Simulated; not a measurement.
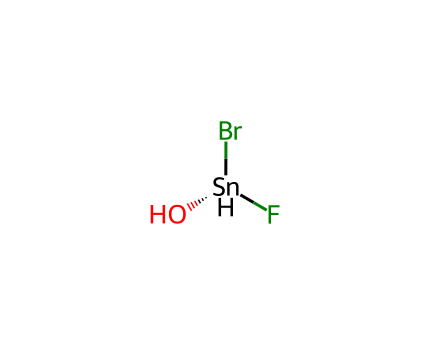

A structural formula.

Transcribe the drawing into SMILES.

Answer. [OH][Sn@@H]([F])[Br]

Give the formula, hydrogens included.

Answer. BrFH2OSn.

An optimisation with PBE0-D4/def2-TZVP gave a structure of which point group?

Answer. C1.

More results for the same structure follow; atom numbers are the same in all pictures, views and colours differ. Computed geometry: PBE0-D4/def2-TZVP optimisation.

## Vibrations

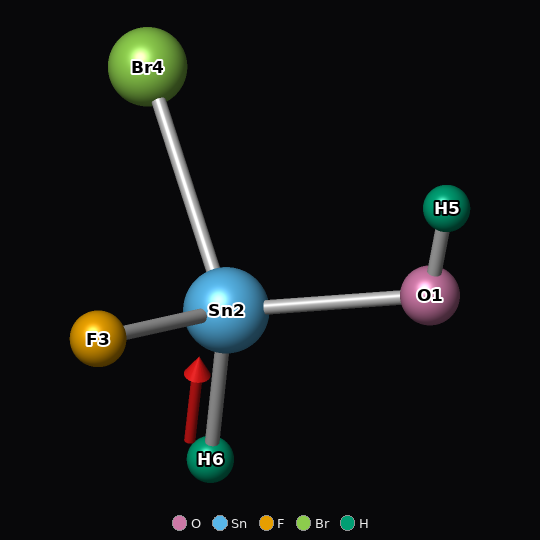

The arrows show one normal mode. Harmonic vibrations computed with RKS PBE0-D4/def2-TZVP, core potentials on Sn at a stationary point of the same level.

What kind of motion is it?

Answer. Mostly Sn–H stretching.

At what wavenumber does it lie?

Answer. 2020 cm⁻¹; it is mode 11 of 12 counted from the lowest.

## Electronic properties

Method: RKS r2SCAN0-D4/def2-TZVPP, core potentials on Sn.

What is the LUMO energy (Kohn–Sham orbital)?

Answer. −1.72 eV.

Estimate the HOMO energy (Kohn–Sham orbital).

Answer. −9.17 eV.

## Dipole moment

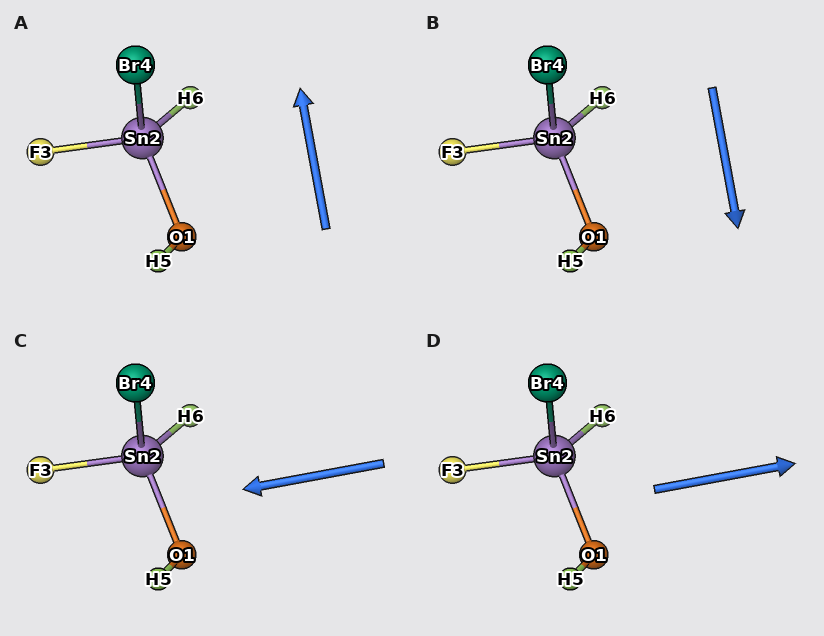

The same molecule four times, each with an arrow. Method: RKS PBE0-D4/def2-TZVP, core potentials on Sn.

Which arrow points along the dipole moment, from the negative to the positive end?

Answer. D. The dipole moment is 1.47 D; it points from the side of F3 to the side of H6 (the outermost atoms at the two ends).

## Charges

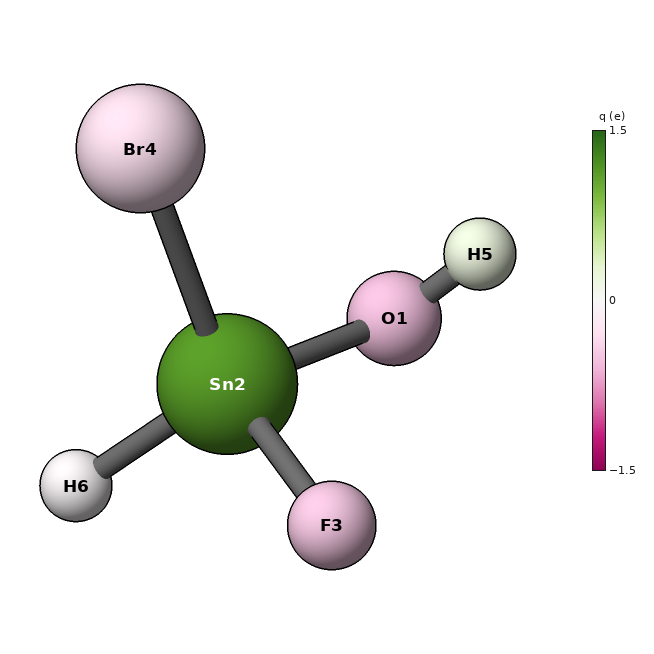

Atoms are coloured by their Mulliken charges. Level of theory: RKS ωB97M-V/def2-TZVPP, core potentials on Sn.

List the Mulliken charges.

```tsv
atom	value (e)
O1	−0.51
Sn2	1.12
F3	−0.47
Br4	−0.29
H5	0.19
H6	−0.04
```

Mulliken values depend strongly on the basis set and can even reverse the polarity of a bond.

Wall-clock times with 6 atoms in the input: r2SCAN0-D4/def2-TZVPP single point, 2.3 s; wB97M-V/def2-TZVPP single point, 5 s; PBE0-D4/def2-TZVP relaxation, 14 s; PBE0-D4/def2-TZVP vibrational analysis, 54 s. They ran on 4 threads of Intel Xeon Platinum 8581C. Launch command: `dft run in.yaml --threads 4 --pin off --events-out ev --progress --plain --max-ram 10444MiB`. The times give a sense of scale, and aren't a controlled comparison. The hosts were shared, and the program was a development build.
